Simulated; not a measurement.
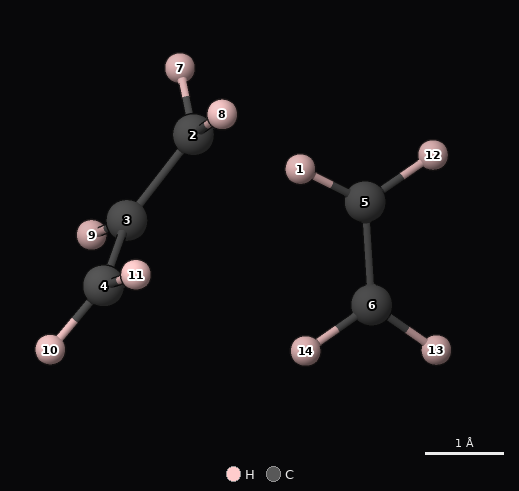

Starting structure of C₅H₉ (multiplicity 2) (started from a transition state, displaced along its imaginary mode). The picture is a ball-and-stick view, seen at a tilt.

Method: UKS PBE0-D4/def2-TZVP.

Input
```yaml
crystal:
  periodic: [false, false, false]
  atoms:
    - {symbol: H, position_ang: [0.749311, 0.808150, 0.454562]}
    - {symbol: C, position_ang: [1.232286, -0.614368, -0.073951]}
    - {symbol: C, position_ang: [0.085128, -1.429531, -0.095675]}
    - {symbol: C, position_ang: [-0.609589, -1.745923, -1.214187]}
    - {symbol: C, position_ang: [0.308352, 1.674841, 0.742956]}
    - {symbol: C, position_ang: [-1.026181, 1.809988, 0.663840]}
    - {symbol: H, position_ang: [1.977611, -0.789961, 0.704210]}
    - {symbol: H, position_ang: [1.654525, -0.294010, -1.026746]}
    - {symbol: H, position_ang: [-0.262975, -1.837339, 0.850678]}
    - {symbol: H, position_ang: [-1.471679, -2.399173, -1.177157]}
    - {symbol: H, position_ang: [-0.302232, -1.375421, -2.185252]}
    - {symbol: H, position_ang: [0.889314, 2.545142, 1.136307]}
    - {symbol: H, position_ang: [-1.626865, 2.682500, 0.940368]}
    - {symbol: H, position_ang: [-1.597207, 0.964907, 0.280046]}
basis:
  gaussian: {orbitals: def2-TZVP}
magnetization: {spin_polarized: true, initial_magnetization: 1}
hamiltonian: {xc: pbe0, dispersion: d4}
relax: {f_tol: 0.005, max_steps: 200}
```

What does the optimiser find from here?

The largest move after the best rigid fit is that of H7, 0.75 Å. Largest moves by element: H 0.75 Å, C 0.71 Å. Some distances before and after: H1–C2 1.593 → 2.896 Å, H1–C5 1.014 → 1.085 Å, C5–H12 1.118 → 1.085 Å, C2–C3 1.407 → 1.378 Å. Among the angles between lasting bonds that change: C5–C6–H13 127.6° → 121.7°, H1–C5–H12 122.6° → 117.0°, C6–C5–H12 117.3° → 121.8°. Over 24 geometry steps the energy falls by 22.1 kcal/mol. The largest force component goes from 5.4 to 0.0048 eV/Å. The forces were under the threshold at step 21 (counted from 0), but the run went on from there.

History of the run:

| step | E − E(0), kcal/mol | largest force component, eV/Å |
| --- | --- | --- |
| 0 | 0.00 | 5.4310 |
| 1 | -14.67 | 1.3640 |
| 2 | -18.37 | 0.6083 |
| 3 | -21.08 | 0.3973 |
| 4 | -21.75 | 0.2364 |
| 5 | -22.02 | 0.1142 |
| 6 | -22.05 | 0.0544 |
| 7 | -22.06 | 0.0247 |
| 8 | -22.08 | 0.0879 |
| 9 | -22.09 | 0.0611 |
| 10 | -22.10 | 0.0368 |
| 11 | -22.10 | 0.0649 |
| 12 | -22.11 | 0.0388 |
| 13 | -22.11 | 0.0152 |
| 14 | -22.12 | 0.0099 |
| 15 | -22.12 | 0.0407 |
| 16 | -22.12 | 0.0160 |
| 17 | -22.13 | 0.0086 |
| 18 | -22.13 | 0.0150 |
| 19 | -22.13 | 0.0251 |
| 20 | -22.13 | 0.0161 |
| 21 | -22.13 | 0.0010 |
| 22 | -22.13 | 0.0017 |
| 23 | -22.13 | 0.0086 |
| 24 | -22.13 | 0.0048 |

The structure at the end:

```xyz
14

H     0.8295    1.2832    0.9951
C     1.5441   -1.2251   -0.2645
C     0.2872   -1.7820   -0.1688
C    -0.7327   -1.5752   -1.0725
C     0.1119    2.0958    0.9504
C    -1.1145    1.9039    0.4922
H     2.3093   -1.4272    0.4736
H     1.8008   -0.5689   -1.0888
H     0.0856   -2.4311    0.6805
H    -1.7007   -2.0430   -0.9488
H    -0.5885   -0.9376   -1.9377
H     0.4462    3.0679    1.2979
H    -1.8384    2.7109    0.4445
H    -1.4400    0.9282    0.1471
```

After the run, drawn alike:

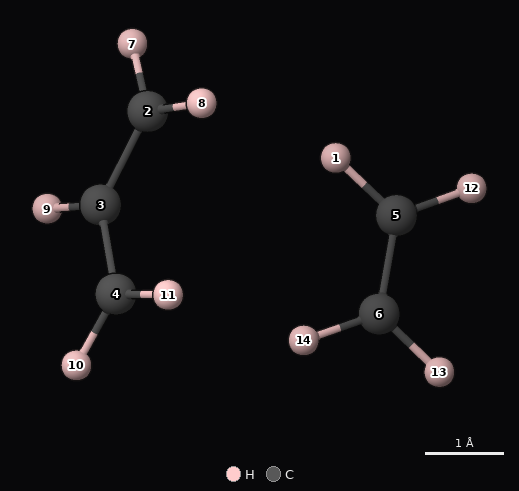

The PBE0-D4/def2-TZVP run behind this (14 atoms in its input) took 88 s of wall time on one NVIDIA H100 GPU, with 2 threads (processor not recorded). The GPU was shared, so the time is rough. The program was a development build.
